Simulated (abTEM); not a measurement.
# Diffracted beams against thickness: ZrB₂ along [100]

ZrB₂, hexagonal, space group P6/mmm (No. 191), with a = 3.172 Å and c = 3.530 Å. A parallel beam of 200 keV electrons enters along [100]; the intensities behind ever thicker crystals come from a multislice simulation (abTEM), averaged over 3 snapshots of vibrating atoms. Each diffracted beam stands for itself alone; its equivalents by symmetry are as strong.

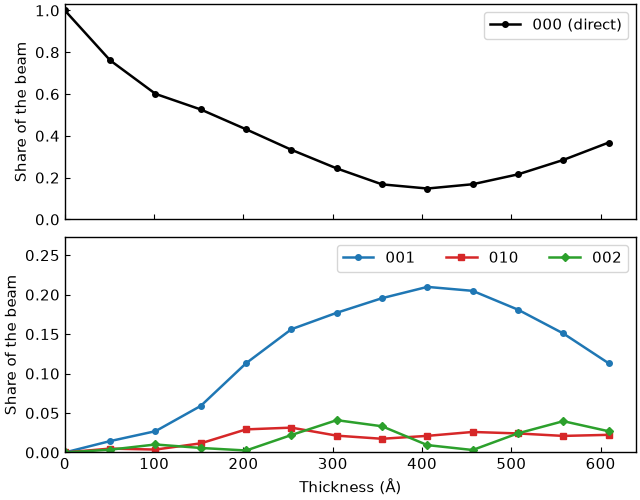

The direct beam falls to 15 % near 406 Å and is back at 37 % near 609 Å. This swing comes from repeated scattering: what leaves the direct beam returns to it further down. The strongest diffracted beam, 001, reaches 21.0 % at 406 Å. The potential includes the change by bonding. With free atoms instead, the largest difference among the thicknesses shown is on 000 at 609 Å: 50.7 instead of 36.8 %.

The run (abTEM, diffraction pattern, ZrB2) took 67 s on 1 thread of Arm Neoverse V2, shared host.
